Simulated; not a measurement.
# Band-structure calculation of Sb$_{3}$B$_{4}$As

System: Sb$_{3}$B$_{4}$As (Pmm2, 8 atoms in the cell).
Method: DFT, PBE with spin-orbit coupling, plane waves, PAW.

The structure was built on a prototype by a generator; it need not be a known phase. The geometry comes from this level: r2SCAN.

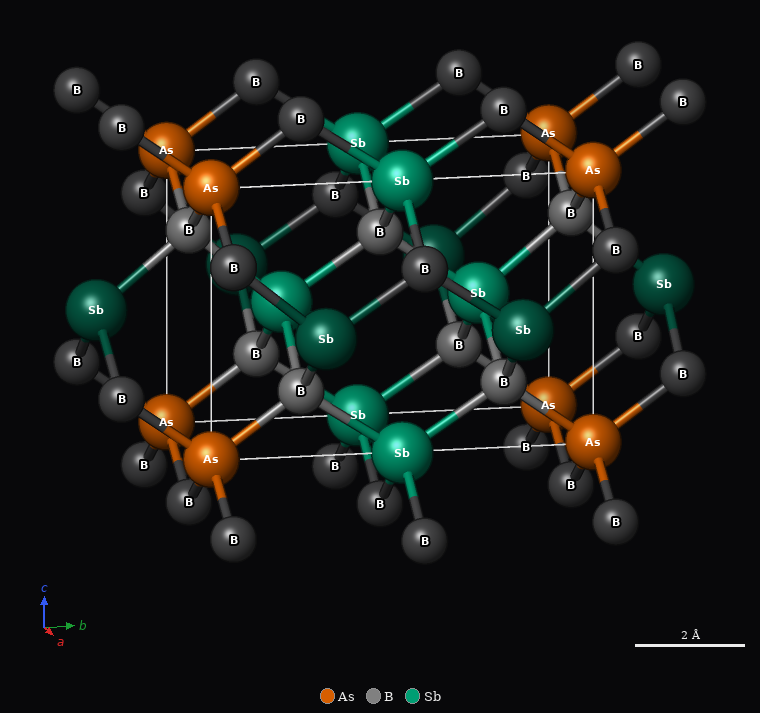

The structure (ball-and-stick view of the cell of the calculation, seen slightly off an axis; neighbours outside the cell are drawn fainter). An atom can appear more than once, as a periodic image. Near neighbours in the periodic cell (some may lie outside the picture): As has 4 B at 2.09 to 2.16 Å; B has 2 As at 2.16 Å and 2 Sb at 2.27 Å; Sb has 4 B at 2.24 to 2.29 Å; B has 1 As at 2.09 Å and 3 Sb at 2.25 to 2.29 Å; B has 4 Sb at 2.24 to 2.25 Å.

### Input file
```yaml
crystal:
  lattice:
    - [3.6321429128, 0.0, 0.0]
    - [0.0, 7.2669898546, 0.0]
    - [0.0, 0.0, 5.1327198894]
  atoms:
    - { symbol: As, position: [0.0, 0.0, 0.0042703506] }
    - { symbol: B, position: [0.5, 0.0, 0.7782101952] }
    - { symbol: Sb, position: [0.5, 0.7577290023, 0.5001028918] }
    - { symbol: B, position: [0.0, 0.765138597, 0.2399831279] }
    - { symbol: Sb, position: [0.0, 0.5, -0.0027398791] }
    - { symbol: B, position: [0.5, 0.5, 0.7400872939] }
    - { symbol: Sb, position: [0.5, 0.2422709977, 0.5001028918] }
    - { symbol: B, position: [0.0, 0.234861403, 0.2399831279] }
kpoints:
  mp_grid: { grid: [8, 4, 6] }
  band_path:
    path:
      - [0.0, 0.0, 0.0]
      - [0.5, 0.0, 0.0]
      - [0.5, 0.5, 0.0]
      - [0.0, 0.5, 0.0]
      - [0.0, 0.0, 0.5]
      - [0.5, 0.0, 0.5]
      - [0.5, 0.5, 0.5]
      - [0.0, 0.5, 0.5]
      - [0.0, 0.0, 0.153646]
    npoints: 1
hamiltonian:
  xc: pbe
scf:
  occupations: { method: fermi_dirac, width: 0.02 }
  n_extra_bands: 12
magnetization:
  noncollinear: true
  spin_orbit: true
output:
  forces: true
  stress: true
  eigenvalues: true
```

Launched with:
```bash
dft run input.yaml --threads 4 --pin off --max-ram 6451MiB --backend cpu --events-out ev --progress --plain --runs-dir out
```

### Log
```
scf.n_extra_bands = 12 over 72 filled bands (N_el = 72.0): the run solves 84 bands
Engine: dft, aarch64-unknown-linux-gnu
Pseudopotentials: kind: paw_fr
Pseudopotential: As, paw_fr, valence charge 15, recommended cutoff 420 eV (normal), As.paw#standard-fr
Pseudopotential: B, paw_fr, valence charge 3, recommended cutoff 420 eV (normal), B.paw#standard-fr
Pseudopotential: Sb, paw_fr, valence charge 15, recommended cutoff 420 eV (normal), Sb.paw#standard-fr
Functional definition: PBE
  parameter kappa = 0.804
  parameter beta = 0.06672455060314922
  exchange = pbe_x(kappa = kappa, mu = beta*pi^2/3)
  correlation = pbe_c(beta = beta)
non-collinear run that drives no moment, with spin-orbit: no starting moment large enough to seed its density (crystal.atoms[].spin), no starting occupations that ask for one, no magnetisation constraint and no magnetic field, so the semilocal B_xc is pinned to zero
Crystal: 8 atoms, lattice volume = 135.477 Å³
Basis set: ecut = 420 eV, 2637 PW (Γ), exchange–correlation on 50×100×72 points (8 copies of the dense FFT grid, shifted against one another)
Bands: 84, of which v1, the nominal top of the filled ones, is band 72 counted from 1 (71 counted from 0)
Symmetry: 4 space group operations + 4 with time reversal
Magnetic group: BNS 25.58 (UNI 156), of the structure as read, at distance tolerance 5.1e-5 Å
k-points: 60 of 192 (time reversal used)
Projection manifold: j_resolved (fully-relativistic pseudo-atomic orbitals)
Non-local potential: As, projectors of the file, l = 0: 2, l = 1: 4, l = 2: 6, l = 3: 2
Non-local potential: B, projectors of the file, l = 0: 2, l = 1: 4, l = 2: 2
Non-local potential: Sb, projectors of the file, l = 0: 2, l = 1: 4, l = 2: 4, l = 3: 4
PAW form: soft (Blöchl's): semilocal exchange-correlation on the pseudo side does not see the compensation charge
PAW one-centre angular grid: As, 590 points (default); XC on 64 Gauss nodes
PAW one-centre angular grid: B, 110 points (default); XC on 64 Gauss nodes
PAW one-centre angular grid: Sb, 590 points (default); XC on 96 Gauss nodes
Initial density: superposition of atomic densities (chi_scale 0.1, normalization cell, long waves kept (reshape's long-wave potential 0.06 eV rms))
Initial wavefunctions: pseudopotential atomic-orbital guess
Functional: x = pbe(κ = 0.804, μ = 0.2195149727645171), c = pbe(β = 0.06672455060314922)
SCF iter   1: F=—  HF=-24941.452234 eV  |F-HF|=—  |Δ(HF+E_count)|=         —  Δρ=7.23e-2  dr2=1.11e1  dr2_m=0.00e0 (ungated)  ethr=3.10e-3  |M|=0.00e0 ∫|m|=0.00e0 μB  |m|>n=0.0e0 m-floor=0.0e0 τ_xc=0.0e0  β_m=0.30  ⟨swp⟩=6.9  Hψ=24285  notcnv=0
preconditioner: auto → Resta (q_TF=auto, 2.455 Å⁻¹)  ε∞=5.0  [insulator: Δε(μ)=1.518 eV  Ē_g=8.997 eV  σ=0.020 eV  W_gap=1.00  n_scr=38 (ndim 8)  ℏωp=18.0 eV  f_vac=0.000  D(μ)=0.00/eV (n_scr^D=0)  ε∞_Penn≈5.0]
spin=Noncollinear: Resta preconditioning applied to the charge; magnetization (m_x, m_y, m_z) channels mix plain (no charge-response kernel on spin).
SCF iter   2: F=—  HF=-24939.288892 eV  |F-HF|=—  |Δ(HF+E_count)|=    2.16e0  Δρ=4.48e-2  dr2=4.05e0  dr2_m=0.00e0 (ungated)  ethr=3.10e-3  |M|=0.00e0 ∫|m|=0.00e0 μB  |m|>n=0.0e0 m-floor=0.0e0 τ_xc=0.0e0  β_m=0.52  ⟨swp⟩=2.9  Hψ=7975  notcnv=0  defer=340
SCF iter   3: F=—  HF=-24938.191878 eV  |F-HF|=—  |Δ(HF+E_count)|=    1.10e0  Δρ=1.10e-2  dr2=1.76e-1  dr2_m=0.00e0 (ungated)  ethr=3.10e-3  |M|=0.00e0 ∫|m|=0.00e0 μB  |m|>n=0.0e0 m-floor=0.0e0 τ_xc=0.0e0  β_m=0.73  ⟨swp⟩=3.3  Hψ=7409  notcnv=0  defer=342
SCF iter   4: F=—  HF=-24938.181492 eV  |F-HF|=—  |Δ(HF+E_count)|=   1.04e-2  Δρ=2.57e-3  dr2=1.14e-2  dr2_m=0.00e0 (ungated)  ethr=2.45e-4  |M|=0.00e0 ∫|m|=0.00e0 μB  |m|>n=0.0e0 m-floor=0.0e0 τ_xc=0.0e0  β_m=0.70  ⟨swp⟩=3.3  Hψ=10236  notcnv=0  defer=328
SCF iter   5: F=—  HF=-24938.181759 eV  |F-HF|=—  |Δ(HF+E_count)|=   2.67e-4  Δρ=9.74e-4  dr2=1.30e-3  dr2_m=0.00e0 (ungated)  ethr=1.58e-5  |M|=0.00e0 ∫|m|=0.00e0 μB  |m|>n=0.0e0 m-floor=0.0e0 τ_xc=0.0e0  β_m=0.80  ⟨swp⟩=2.0  Hψ=9424  notcnv=0  defer=328
SCF iter   6: F=—  HF=-24938.183073 eV  |F-HF|=—  |Δ(HF+E_count)|=   1.31e-3  Δρ=3.24e-4  dr2=1.22e-4  dr2_m=0.00e0 (ungated)  ethr=1.81e-6  |M|=0.00e0 ∫|m|=0.00e0 μB  |m|>n=0.0e0 m-floor=0.0e0 τ_xc=0.0e0  β_m=0.90  ⟨swp⟩=2.0  Hψ=9416  notcnv=0  defer=328
SCF iter   7: F=—  HF=-24938.183170 eV  |F-HF|=—  |Δ(HF+E_count)|=   9.73e-5  Δρ=7.28e-5  dr2=7.90e-6  dr2_m=0.00e0 (ungated)  ethr=1.69e-7  |M|=0.00e0 ∫|m|=0.00e0 μB  |m|>n=0.0e0 m-floor=0.0e0 τ_xc=0.0e0  β_m=0.86  ⟨swp⟩=2.0  Hψ=9032  notcnv=0  defer=328
SCF iter   8: F=—  HF=-24938.183109 eV  |F-HF|=—  |Δ(HF+E_count)|=   6.13e-5  Δρ=1.71e-5  dr2=4.11e-7  dr2_m=0.00e0 (ungated)  ethr=1.10e-8  |M|=0.00e0 ∫|m|=0.00e0 μB  |m|>n=0.0e0 m-floor=0.0e0 τ_xc=0.0e0  β_m=0.90  ⟨swp⟩=2.0  Hψ=8244  notcnv=0  defer=328
SCF iter   9: F=-24938.183109 eV  HF=-24938.183109 eV  |F-HF|=3.91e-8  |Δ(HF+E_count)|=   6.87e-7  Δρ=4.59e-6  dr2=3.76e-8  dr2_m=0.00e0 (ungated)  ethr=1.39e-10  |M|=0.00e0 ∫|m|=0.00e0 μB  |m|>n=0.0e0 m-floor=0.0e0 τ_xc=0.0e0  ⟨swp⟩=13.3  Hψ=22904  notcnv=0
SCF 1 converged in 9 iterations: F = -24938.183109 eV  dr2 = 3.76e-8
  greatest PAW one-centre occupation: 0.999 electrons in one spin orbital (limit 2), on the As atom at site 0 (counted from 0), in its partial waves of l = 2
NSCF: frozen V_eff on 9 k-points
SCF converged after 9 iterations
Magnetization: |M| = 0.0000 μB,  M = (+0.0000, +0.0000, +0.0000) μB
Absolute magnetization: 0.0000 μB (∫|m|)
  site 0: m = (+0.0000, +0.0000, +0.0000) μB, |m| = 0.0000 μB  (R = 0.86 Å)
  site 1: m = (+0.0000, +0.0000, +0.0000) μB, |m| = 0.0000 μB  (R = 0.89 Å)
  site 2: m = (+0.0000, +0.0000, +0.0000) μB, |m| = 0.0000 μB  (R = 0.92 Å)
  site 3: m = (+0.0000, +0.0000, +0.0000) μB, |m| = 0.0000 μB  (R = 0.86 Å)
  site 4: m = (+0.0000, +0.0000, +0.0000) μB, |m| = 0.0000 μB  (R = 0.93 Å)
  site 5: m = (+0.0000, +0.0000, +0.0000) μB, |m| = 0.0000 μB  (R = 0.92 Å)
  site 6: m = (+0.0000, +0.0000, +0.0000) μB, |m| = 0.0000 μB  (R = 0.92 Å)
  site 7: m = (+0.0000, +0.0000, +0.0000) μB, |m| = 0.0000 μB  (R = 0.86 Å)
Free energy (F): -24938.183109 eV
Harris-Foulkes:  -24938.183109 eV  (|F-HF|=3.91e-8)
Internal energy: -24938.183109 eV  (E = F + TS)
E sigma→0 (E₀):  -24938.183109 eV
Fermi energy:    11.109819 eV
--- Per-component energies (eV) ---
  E_band       = -659.356596
  E_kinetic    = 915.538429
  E_local      = -6547.368436  (includes V_loc(G=0)·N_el)
  E_nonlocal   = 474.018193
  E_hartree    = 3149.715964
  E_xc         = -621.239681
  E_vxc        = -518.550432  (∫ρ·V_xc dr)
  E_paw        = -15895.338739  (= ΣΔE_a)
  E_vpaw       = -1282.421184  (= ΣTr[D̂ρ^β])
  E_aug_tail   = -0.000009  (compensation charges beyond the density's cutoff)
  E_ewald      = -6413.508830
  E_smearing   = -0.000000  (= −TS)
  E_closure    = -0.000000  (closes the sum)
  Σ components = -24938.183109   (vs F -24938.183109, Δ=0.00e0)
--- Forces (eV/Å), atoms counted from 1 ---
  atom   1  As     0.00000000    -0.00000000    -0.03661483
  atom   2  B      0.00000000     0.00000000     0.03293535
  atom   3  Sb     0.00000000     0.00622051     0.00087155
  atom   4  B      0.00000000    -0.01793103    -0.01497892
  atom   5  Sb     0.00000000     0.00000000     0.03758243
  atom   6  B      0.00000000    -0.00000000    -0.00567883
  atom   7  Sb     0.00000000    -0.00622051     0.00087155
  atom   8  B      0.00000000     0.01793103    -0.01497892
  max |Σ_I F_I| component: 9.38e-6 eV/Å
--- Stress (GPa, compression-positive) ---
        1.385126      -0.000000      -0.000000
       -0.000000       1.512537       0.000000
       -0.000000       0.000000       1.532023
  P = ⅓ Tr σ = 1.4766 GPa (14.766 kbar)
--- Band table (eV; the first three rows and the last of 60) ---
  k-point 0: bands = ["-25.9030", "-25.9030", "-25.8960", "-25.8960", "-25.1791", "-25.1791", "-25.1734", "-25.1734", "-25.1659", "-25.1659", "-19.2194", "-19.2194", "-19.2134", "-19.2134", "-19.1651", "-19.1651", "-19.1591", "-19.1591", "-19.1492", "-19.1492", "-19.1478", "-19.1478", "-17.9967", "-17.9967", "-17.9764", "-17.9764", "-17.9698", "-17.9698", "-17.9435", "-17.9435", "-17.9324", "-17.9324", "-17.9195", "-17.9195", "-17.9101", "-17.9101", "-17.9078", "-17.9078", "-17.9005", "-17.9005", "-3.4857", "-3.4857", "-1.3751", "-1.3751", "-0.7438", "-0.7438", "0.7470", "0.7470", "2.4955", "2.4955", "4.3698", "4.3698", "4.5320", "4.5320", "5.9060", "5.9060", "6.1192", "6.1192", "6.7438", "6.7438", "7.0069", "7.0069", "8.6274", "8.6274", "9.1534", "9.1534", "10.4151", "10.4151", "10.7202", "10.7202", "10.7894", "10.7894", "11.4758", "11.4758", "11.8811", "11.8811", "13.2023", "13.2023", "13.3696", "13.3696", "13.7352", "13.7352", "13.8210", "13.8210"]
  k-point 1: bands = ["-25.9030", "-25.9030", "-25.8960", "-25.8960", "-25.1791", "-25.1791", "-25.1734", "-25.1734", "-25.1659", "-25.1659", "-19.2193", "-19.2193", "-19.2133", "-19.2133", "-19.1652", "-19.1652", "-19.1590", "-19.1590", "-19.1494", "-19.1494", "-19.1478", "-19.1478", "-17.9965", "-17.9965", "-17.9765", "-17.9765", "-17.9697", "-17.9697", "-17.9438", "-17.9438", "-17.9323", "-17.9323", "-17.9193", "-17.9193", "-17.9101", "-17.9101", "-17.9085", "-17.9085", "-17.9003", "-17.9003", "-3.3584", "-3.3584", "-1.3419", "-1.3419", "-0.6602", "-0.6602", "0.0293", "0.0293", "3.3926", "3.3926", "3.7251", "3.7251", "3.7764", "3.7764", "6.7468", "6.7468", "6.8926", "6.8926", "6.9569", "6.9569", "7.2508", "7.2508", "8.6464", "8.6464", "9.1909", "9.1909", "9.7617", "9.7617", "10.0983", "10.0983", "10.2678", "10.2678", "11.4460", "11.4460", "12.1891", "12.1891", "13.1246", "13.1246", "13.4863", "13.4863", "13.9019", "13.9019", "14.1552", "14.1552"]
  k-point 2: bands = ["-25.9030", "-25.9030", "-25.8960", "-25.8960", "-25.1791", "-25.1791", "-25.1734", "-25.1734", "-25.1659", "-25.1659", "-19.2191", "-19.2191", "-19.2132", "-19.2132", "-19.1652", "-19.1652", "-19.1590", "-19.1590", "-19.1496", "-19.1496", "-19.1477", "-19.1477", "-17.9960", "-17.9960", "-17.9766", "-17.9766", "-17.9694", "-17.9694", "-17.9445", "-17.9445", "-17.9320", "-17.9320", "-17.9187", "-17.9187", "-17.9101", "-17.9101", "-17.9097", "-17.9097", "-17.8997", "-17.8997", "-2.9980", "-2.9980", "-1.4710", "-1.4710", "-0.7232", "-0.7232", "-0.4639", "-0.4639", "2.8579", "2.8579", "2.8866", "2.8866", "5.0233", "5.0233", "7.2391", "7.2391", "7.4438", "7.4438", "8.1514", "8.1514", "8.3354", "8.3354", "8.4149", "8.4149", "8.6651", "8.6651", "9.1316", "9.1316", "9.2783", "9.2783", "9.4010", "9.4010", "11.5595", "11.5595", "12.2463", "12.2463", "13.0754", "13.0754", "13.2731", "13.2731", "13.4018", "13.4018", "14.4990", "14.4990"]
  k-point 59: bands = ["-25.9023", "-25.9023", "-25.8955", "-25.8955", "-25.1778", "-25.1778", "-25.1729", "-25.1729", "-25.1657", "-25.1657", "-19.2166", "-19.2166", "-19.2083", "-19.2083", "-19.1572", "-19.1572", "-19.1535", "-19.1535", "-19.1484", "-19.1484", "-19.1473", "-19.1473", "-17.9894", "-17.9894", "-17.9773", "-17.9773", "-17.9626", "-17.9626", "-17.9303", "-17.9303", "-17.9273", "-17.9273", "-17.9179", "-17.9179", "-17.9130", "-17.9130", "-17.9013", "-17.9013", "-17.9007", "-17.9007", "-1.4178", "-1.4178", "0.1641", "0.1641", "0.3043", "0.3043", "0.3132", "0.3132", "2.7483", "2.7483", "2.8500", "2.8500", "3.0525", "3.0525", "3.0897", "3.0897", "6.0406", "6.0406", "6.3433", "6.3433", "6.5377", "6.5377", "6.7971", "6.7971", "7.6642", "7.6642", "7.8654", "7.8654", "7.9777", "7.9777", "8.0452", "8.0452", "13.5519", "13.5519", "14.0659", "14.0659", "14.1239", "14.1239", "14.1787", "14.1787", "14.3190", "14.3190", "14.5416", "14.5416"]
```

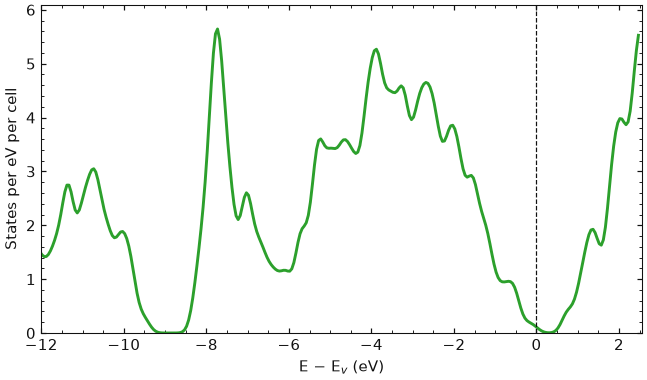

Density of states (the curve is built from the levels of the k mesh with Gaussians 0.3 eV wide, which also blur the band edges), with energies from the valence-band top. There is a gap of 0.66 eV on the k-point mesh. The curves stop near 2.2 eV above the Fermi level, where the computed bands end. Small ripples come from the finite k-point mesh.

### Results in brief

| quantity | value |
| --- | --- |
| outcome | converged |
| space group (tolerance 0.01 Å) | Pmm2 (25) |
| electrons treated | 72 |
| free energy | −24938.1831 eV |
| Fermi energy | 11.110 eV |
| band gap | 0.66 eV |
| net moment of the cell | 0.00 μB |
| integrated absolute moment | 0.00 μB |
| pressure | 1.48 GPa |
| largest force (length of the vector) | 0.038 eV/Å |
| hardware | 4 threads of Arm Neoverse V1, 24 GiB of memory available, shared host |
| wall time | 1.9 min (CPU time 7.3 min) |
| peak memory | 1.9 GiB |
